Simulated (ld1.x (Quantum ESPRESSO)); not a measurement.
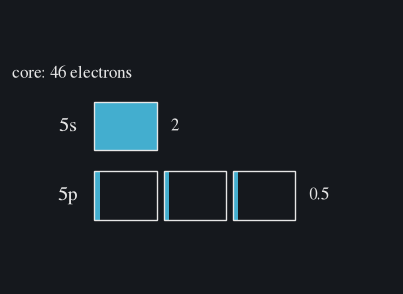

Fig. 1: The valence shells of the reference configuration: a box for each of the 2l + 1 orbitals, shaded by the share of the shell that is filled, with the electron count at the right.

**Run report: Sn, pseudopotential generation**

System: tin (Sn, Z = 50), core [Kr] 4d10, reference valence 5s2 5p0.5 (an ion of charge +1.5), valence charge 4.
Method: PAW potential, Wu–Cohen, non-relativistic, made with ld1.x (Quantum ESPRESSO) 7.5.

### What the run reported

- outcome: ended with an error
- hardware: 1 CPU thread, shared host

### Diagnosis

The generator stopped with the message “new_paw_hamiltonian: negative rho”. In words: the spherical valence density built from the smooth waves and the augmentation charge turned negative at some radius. The 5s radius (0.950 bohr) lies inside the outermost all-electron node (1.019 bohr).

### Input
```
 &input
   title='Sn', zed=50., rel=0, dft='WC', iswitch=3,
   config='[Kr] 4d10 5s2 5p0.5',
   nld=2, rlderiv=2.50, eminld=-4.0, emaxld=5.0, deld=0.02
 /
 &inputp
   pseudotype=3, lpaw=.true., tm=.true., lloc=-1, rcloc=1.30,
   nlcc=.true., new_core_ps=.true., rcore=0.75,
   which_augfun='BESSEL', rmatch_augfun=0.70,
   file_pseudopw='Sn.UPF', file_wfcaegen='ae.wfc', file_wfcncgen='nc.wfc', file_beta='beta', file_chi='chi', file_wfcusgen='us.wfc'
 /
4
5S  1  0   2.00   0.00  0.80  0.95  0.0
5S  1  0   0.00   0.10  0.80  0.95  0.0
5P  2  1   0.50   0.00  2.15  2.30  0.0
5P  2  1   0.00   1.15  2.15  2.30  0.0
 &test
   configts(1)='5s2 5p0.5'
 /
```

Run as:
```bash
ld1.x < Sn.in > Sn.out
```

### Output
```
     Program LD1 v.7.5
     --------------------------- All-electron run ----------------------------

     Sn

     atomic number is 50.00
     dft =WC   lsd =0 sic =0 latt =0  beta=0.20 tr2=1.0E-14
     Exchange-correlation= WC
                           (   1   4  11   4   0   0   0)
     mesh =1243 r(mesh) = 100.78374 a.u. xmin = -7.00 dx = 0.01250
     1 Ry =  13.60569312 eV

     n l     nl                  e(Ry)          e(Ha)          e(eV)
     1 0     1S 1( 2.00)     -2056.4982     -1028.2491    -27980.0828
     2 0     2S 1( 2.00)      -304.1985      -152.0993     -4138.8320
     2 1     2P 1( 6.00)      -284.6810      -142.3405     -3873.2820
     3 0     3S 1( 2.00)       -59.2372       -29.6186      -805.9636
     3 1     3P 1( 6.00)       -51.1826       -25.5913      -696.3744
     4 0     4S 1( 2.00)       -10.0264        -5.0132      -136.4159
     4 1     4P 1( 6.00)        -7.3474        -3.6737       -99.9665
     3 2     3D 1(10.00)       -36.2223       -18.1111      -492.8290
     4 2     4D 1(10.00)        -2.9179        -1.4589       -39.6999
     5 0     5S 1( 2.00)        -1.5445        -0.7722       -21.0138
     5 1     5P 1( 0.50)        -1.0265        -0.5133       -13.9667

     final scf error:  6.7E-15 reached in  30 iterations

     Etot =  -12047.374231 Ry,   -6023.687116 Ha, -163912.876729 eV

     Ekin =   12042.693900 Ry,    6021.346950 Ha,  163849.197573 eV
     Encl =  -28603.035675 Ry,  -14301.517838 Ha, -389164.125783 eV
     Eh   =    4832.213636 Ry,    2416.106818 Ha,   65745.615831 eV
     Exc  =    -319.246091 Ry,    -159.623046 Ha,   -4343.564351 eV

     normalization and overlap integrals

     s(1S/1S) =  1.000000  <r> =   0.0304  <r2> =    0.0012  r(max) =   0.0203
     s(2S/2S) =  1.000000  <r> =   0.1315  <r2> =    0.0203  r(max) =   0.1123
     s(2P/2P) =  1.000000  <r> =   0.1121  <r2> =    0.0153  r(max) =   0.0874
     s(3S/3S) =  1.000000  <r> =   0.3528  <r2> =    0.1421  r(max) =   0.3208
     s(3P/3P) =  1.000000  <r> =   0.3437  <r2> =    0.1369  r(max) =   0.3051
     s(4S/4S) =  1.000000  <r> =   0.8488  <r2> =    0.8152  r(max) =   0.7695
     s(4P/4P) =  1.000000  <r> =   0.8987  <r2> =    0.9228  r(max) =   0.7989
     s(3D/3D) =  1.000000  <r> =   0.3147  <r2> =    0.1174  r(max) =   0.2530
     s(4D/4D) =  1.000000  <r> =   1.0852  <r2> =    1.3959  r(max) =   0.8829
     s(5S/5S) =  1.000000  <r> =   2.3338  <r2> =    6.1420  r(max) =   2.0401
     s(5P/5P) =  1.000000  <r> =   2.7826  <r2> =    8.7927  r(max) =   2.4000

     ------------------------ End of All-electron run ------------------------

     --------------------- Generating PAW atomic setup --------------------

      Generating local potential from pseudized AE potential:
      Matching radius rcloc =   1.3000

      Local pseudo, rcloc= 1.301 Estimated cut-off energy=    14.42 Ry

      Computing core charge for nlcc:

       r > 0.75 : true rho core
      Core charge pseudized with two Bessel functions
      Integrated core pseudo-charge :  20.66
      Wfc-us  5S rcutus= 0.940  Estimated cut-off energy=    76.59 Ry
      Wfc-us  5S rcutus= 0.940  Estimated cut-off energy=    81.39 Ry
      Wfc-us  5P rcutus= 2.312  Estimated cut-off energy=    13.89 Ry
      Wfc-us  5P rcutus= 2.312  Estimated cut-off energy=    18.57 Ry

     Required augmentation: BESSEL   radius:    0.700000
     Suggested rho cutoff for augmentation: 109.62 Ry

 %%%%%%%%%%%%%%%%%%%%%%%%%%%%%%%%%%%%%%%%%%%%%%%%%%%%%%%%%%%%%%%%%%%%%%%%%%%%%%
     Error in routine new_paw_hamiltonian (1):
     negative rho
 %%%%%%%%%%%%%%%%%%%%%%%%%%%%%%%%%%%%%%%%%%%%%%%%%%%%%%%%%%%%%%%%%%%%%%%%%%%%%%

     stopping ...
```

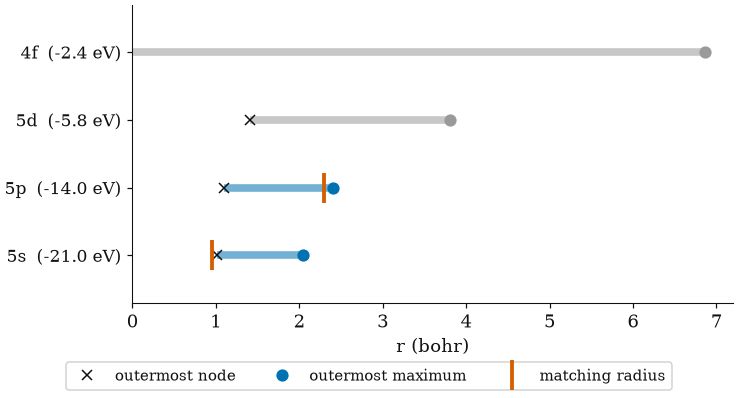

Fig. 2: Outer shells of the all-electron reference atom: each bar runs from the outermost node (or the nucleus) to the outermost maximum of u(r); the tick is the radius chosen for the pseudo-wave. Shells without a tick have no pseudo-wave of their own. Levels, nodes and maxima are from ld1.x, non-relativistic.

- Radii against the shells: 5s: 0.95 bohr, inside the outermost node; 5p: 2.30 bohr, between node and maximum.

Time and hardware: the run behind this lasted 0.13 s of wall time on one thread (processor not recorded).
